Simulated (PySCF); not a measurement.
# NMR shielding calculation of C7H12O

The run: NMR shielding calculation of C7H12O (3-methylcyclohexanone). Method and program: GIAO PBE0/pcSseg-1 NMR shielding, non-relativistic, gas phase (PySCF 2.14.0).

The geometry comes from this level: GFN2-xTB. Figures and captions count atoms from 1; the log counts them from 0 in places.

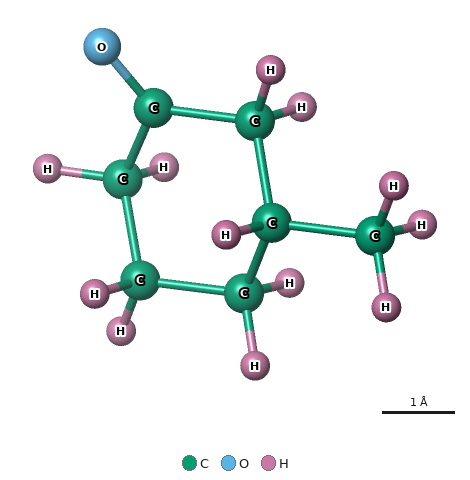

*The input geometry (ball-and-stick view, seen at a tilt).*

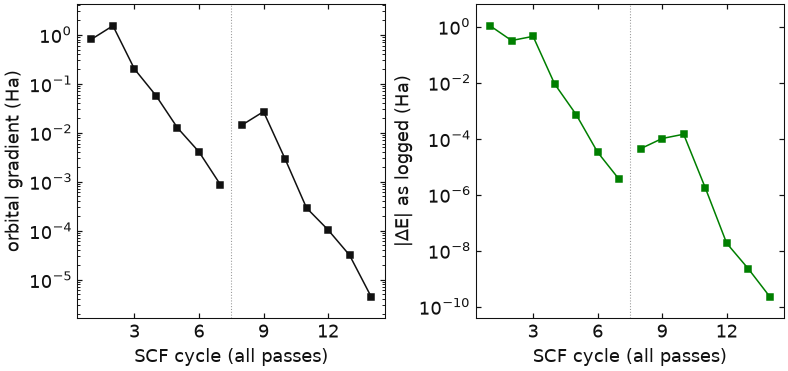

*Convergence of the self-consistent field: orbital gradient and size of the energy change against the SCF cycle. The dotted line marks the change from a coarse to the final integration grid.*

The first 7 cycles use a coarse grid, the final grid takes over at cycle 8, and the field converges after 14 cycles in all.

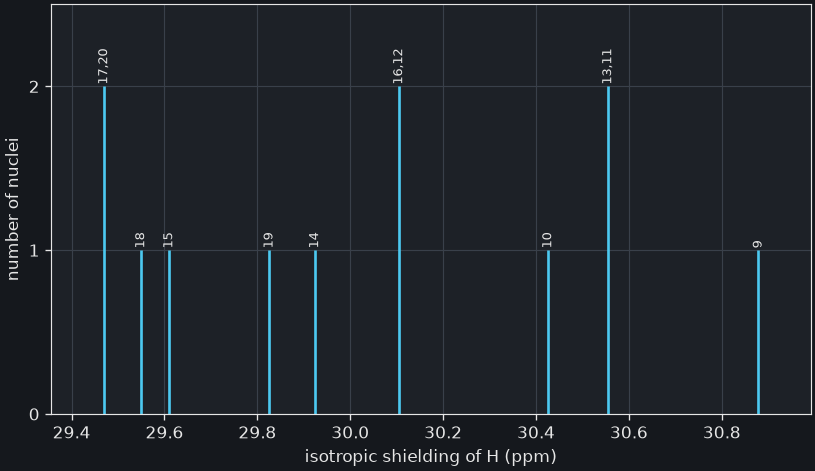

*Isotropic shieldings of the hydrogen nuclei in this fixed geometry, labelled by atom number; shielding grows to the right, so chemical shift grows to the left.*

The least shielded is H17 (29.4 ppm), the most shielded H9 (30.9 ppm).

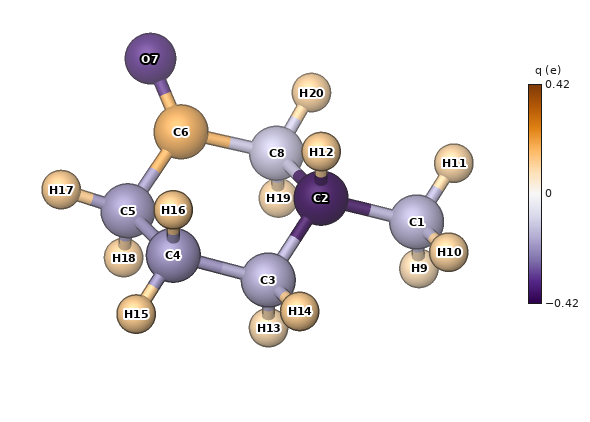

*Mulliken charges, as the colour of each atom (ball-and-stick view, seen at a tilt; atoms are numbered from 1 in the order of the input).*

By element: C −0.40 to +0.20, O −0.35 and H +0.10 to +0.14 e.

These pictures come from the run below.

**Input**
```
{"job": {"kind": "nmr", "xc": "PBE0", "basis": "pcSseg-1"}, "charge": 0, "multiplicity": 1}
C     -2.331335    -0.278369     0.311411
C     -0.940818     0.221626    -0.068795
C     -0.170491    -0.833160    -0.861596
C      1.209025    -0.314133    -1.250523
C      2.015266     0.064558    -0.005870
C      1.246588     1.062973     0.828033
O      1.698003     2.127450     1.166817
C     -0.146703     0.605358     1.187163
H     -2.258688    -1.170706     0.929951
H     -2.902226    -0.524661    -0.581015
H     -2.874989     0.482729     0.866141
H     -1.049945     1.116524    -0.691770
H     -0.067268    -1.738163    -0.257345
H     -0.731392    -1.094783    -1.761162
H      1.750880    -1.073641    -1.817362
H      1.101360     0.565753    -1.889264
H      2.981443     0.488494    -0.282746
H      2.187914    -0.827579     0.601226
H     -0.064212    -0.268530     1.838514
H     -0.657559     1.398938     1.735156
```

The first line tells a small driver script what to run in PySCF; the rest is the geometry in Å.

Run as:
```bash
OMP_NUM_THREADS=1 python <driver script> task.json out
```

**Log**
```
coarse grid: 16128 points
cycle   1  E = -348.5515178586  dE =  1.066e+00  |g| = 8.089e-01  |ddm| = 3.892e+00
cycle   2  E = -348.2349732918  dE =  3.165e-01  |g| = 1.529e+00  |ddm| = 2.353e+00
cycle   3  E = -348.6808863354  dE = -4.459e-01  |g| = 2.000e-01  |ddm| = 1.784e+00
cycle   4  E = -348.6898516245  dE = -8.965e-03  |g| = 5.729e-02  |ddm| = 2.066e-01
cycle   5  E = -348.6905731224  dE = -7.215e-04  |g| = 1.256e-02  |ddm| = 6.115e-02
cycle   6  E = -348.6906056367  dE = -3.251e-05  |g| = 4.058e-03  |ddm| = 1.281e-02
cycle   7  E = -348.6906091349  dE = -3.498e-06  |g| = 8.606e-04  |ddm| = 4.091e-03
final grid: 154128 points
cycle   8  E = -348.7521323004  dE = -4.337e-05  |g| = 1.435e-02  |ddm| = 3.981e-02
cycle   9  E = -348.7520320000  dE =  1.003e-04  |g| = 2.691e-02  |ddm| = 3.172e-02
cycle  10  E = -348.7521743839  dE = -1.424e-04  |g| = 2.930e-03  |ddm| = 2.233e-02
cycle  11  E = -348.7521761681  dE = -1.784e-06  |g| = 2.900e-04  |ddm| = 2.345e-03
cycle  12  E = -348.7521761864  dE = -1.824e-08  |g| = 1.036e-04  |ddm| = 4.602e-04
cycle  13  E = -348.7521761886  dE = -2.266e-09  |g| = 3.144e-05  |ddm| = 1.058e-04
cycle  14  E = -348.7521761889  dE = -2.274e-10  |g| = 4.488e-06  |ddm| = 2.741e-05
converged SCF energy = -348.7521761889

GIAO shielding tensors (ppm)
atom      isotropic    diamagn.    paramagn.     s11        s22        s33       span
  0 C      161.350     245.564     -84.214    145.103    151.392    187.553     42.450
  1 C      147.344     247.498    -100.154    140.154    142.309    159.569     19.415
  2 C      148.845     248.591     -99.746    138.169    148.720    159.646     21.477
  3 C      156.023     247.264     -91.241    144.912    153.639    169.517     24.605
  4 C      142.299     251.635    -109.337    130.686    133.380    162.830     32.144
  5 C      -26.772     247.482    -274.254   -109.694    -75.242    104.620    214.314
  6 O     -341.338     396.190    -737.528   -924.278   -408.982    309.246   1233.525
  7 C      133.343     252.178    -118.834    115.020    129.270    155.739     40.720
  8 H       30.879      29.846       1.032     27.379     29.164     36.093      8.714
  9 H       30.425      29.181       1.245     26.048     28.010     37.218     11.170
 10 H       30.560      29.116       1.444     26.007     28.135     37.539     11.532
 11 H       30.122      32.998      -2.876     26.995     28.895     34.476      7.481
 12 H       30.549      32.317      -1.768     26.832     30.184     34.631      7.799
 13 H       29.923      31.688      -1.765     25.282     29.213     35.276      9.995
 14 H       29.609      29.548       0.062     24.404     27.815     36.609     12.206
 15 H       30.087      30.859      -0.772     26.002     28.531     35.728      9.726
 16 H       29.448      29.543      -0.095     25.628     27.754     34.963      9.335
 17 H       29.549      30.296      -0.747     26.614     28.041     33.992      7.378
 18 H       29.825      31.871      -2.046     27.260     29.062     33.154      5.894
 19 H       29.490      31.917      -2.427     25.585     28.704     34.182      8.596
```

**Summary**

| quantity | value |
| --- | --- |
| outcome | converged |
| total energy | −348.752176 hartree |
| HOMO | −6.94 eV |
| LUMO | −0.33 eV |
| dipole moment | 3.24 D |
| isotropic shielding, C | −26.8 to 161.3 ppm |
| isotropic shielding, O | −341.3 ppm |
| isotropic shielding, H | 29.4 to 30.9 ppm |
| hardware | 1 CPU thread, shared host |
| wall time | 51 s |
| peak memory | 0.79 GiB |

Hardware: one thread of Arm Neoverse N1. The machine was shared with other jobs.
